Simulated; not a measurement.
C2H6OZn

The calculation's input:

```
crystal:
  periodic: [false, false, false]
  atoms:
    - {symbol: Zn, position_ang: [0.278664, -0.008152, 0.557807]}
    - {symbol: C, position_ang: [0.021895, -0.791482, 2.298701]}
    - {symbol: H, position_ang: [-1.057000, -0.877793, 2.539452]}
    - {symbol: H, position_ang: [0.498800, -0.165383, 3.080067]}
    - {symbol: H, position_ang: [0.468730, -1.805065, 2.348112]}
    - {symbol: O, position_ang: [0.671694, 0.802079, -0.989784]}
    - {symbol: C, position_ang: [-0.062686, 0.719714, -2.176861]}
    - {symbol: H, position_ang: [-1.112994, 1.103563, -2.093589]}
    - {symbol: H, position_ang: [-0.136330, -0.316316, -2.598676]}
    - {symbol: H, position_ang: [0.429236, 1.338835, -2.965230]}
basis:
  gaussian: {orbitals: def2-TZVP, initial_orbitals: start.molden}
hamiltonian: {xc: pbe0, dispersion: d4}
scf: {omitted_lower_state_checks: [starts]}
output: {orbitals: {seedname: orbitals}}
```

Run with:

```sh
dft run in.yaml --threads 4 --pin off --events-out ev --progress --plain --max-ram 3916MiB
```

Geometry: PBE-D4/def2-SVP.

These are results of RKS PBE0-D4/def2-TZVP, not measurements.

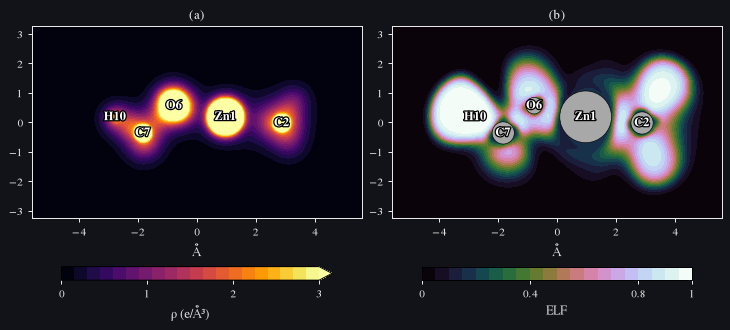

Figure 1. (a) total electron density; (b) ELF on the plane of atoms C2, Zn1 and O6. Grey discs cover the atomic cores in the ELF map.

Q: What does the map show?

A: Atoms in the plane: Zn, C, O and H. C–O (1.40 Å): ρ at the midpoint is about 2.1 e/Å³, with its minimum of 1.8 e/Å³ about 0.5 Å from C; the ELF peaks at about 0.85 between the atoms (a polar covalent bond). Zn–O (1.79 Å): ρ at the midpoint is about 0.87 e/Å³; the ELF peaks at about 0.85 in the valence shell of O, 0.6 Å from its nucleus, and is about 0.20 at the midpoint. C–Zn (1.93 Å): the density is about 0.8 e/Å³ at the midpoint; the ELF peaks at about 0.90 in the valence shell of C, 0.7 Å from its nucleus, and is about 0.45 at the midpoint. C–H (1.12 Å): ρ is about 1.9 e/Å³ halfway; the ELF climbs to about 1 towards the hydrogen, as it does in any bond to H: a covalent bond by its length. The ELF also peaks beside O6, away from the bonds: lone-pair regions.

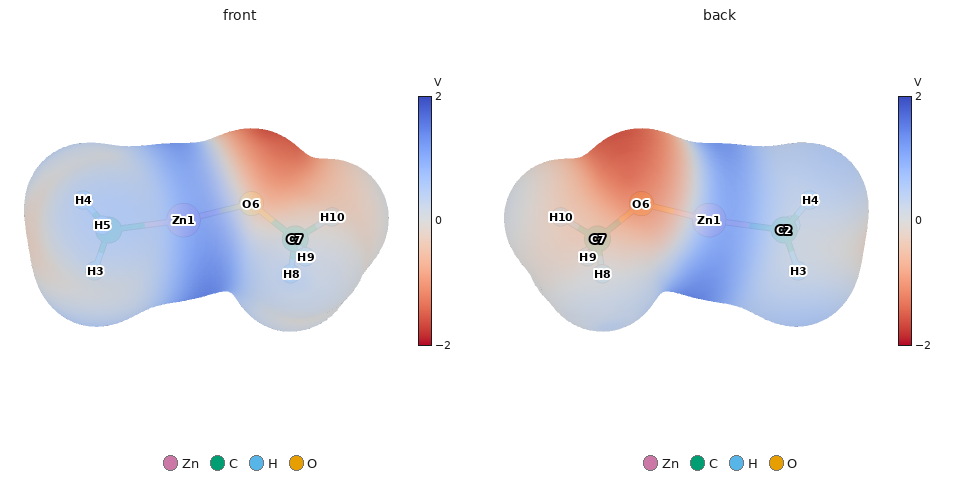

Figure 2. The electrostatic potential painted on the density surface at 0.001 e/bohr³, seen from the front and from behind; red is negative and blue positive.

Q: Which sites attract a positive test charge, and which a negative one?

A: A positive charge is drawn to the negative regions and a negative charge to the positive ones. The most negative region (about −1.5 V, or −35 kcal/mol for a unit charge) lies over O6, the most positive (about +1.4 V, or +32 kcal/mol for a unit charge) over Zn1. O6 is a likely acceptor of a hydrogen bond.

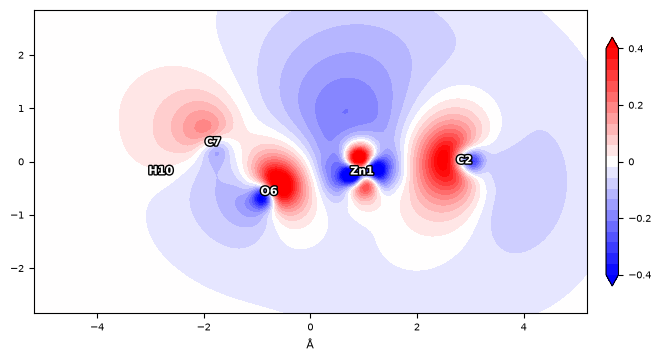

Figure 3. The LUMO on the plane of atoms Zn1, O6 and C7 (values in Å⁻³ᐟ²; the overall sign is arbitrary).

Q: Where does this orbital lie, and at what energy?

A: By Hirshfeld shares it lies mainly on Zn1 (about 55 %), C2 (about 15 %) and O6 (about 10 %). Its energy is −0.34 eV.

Time and hardware: the PBE0-D4/def2-TZVP single point behind this (10 atoms in its input) took 2.4 s of wall time on 4 threads of Intel Xeon at 2.7 GHz. The host was shared, so the time is rough. The program was a development build.
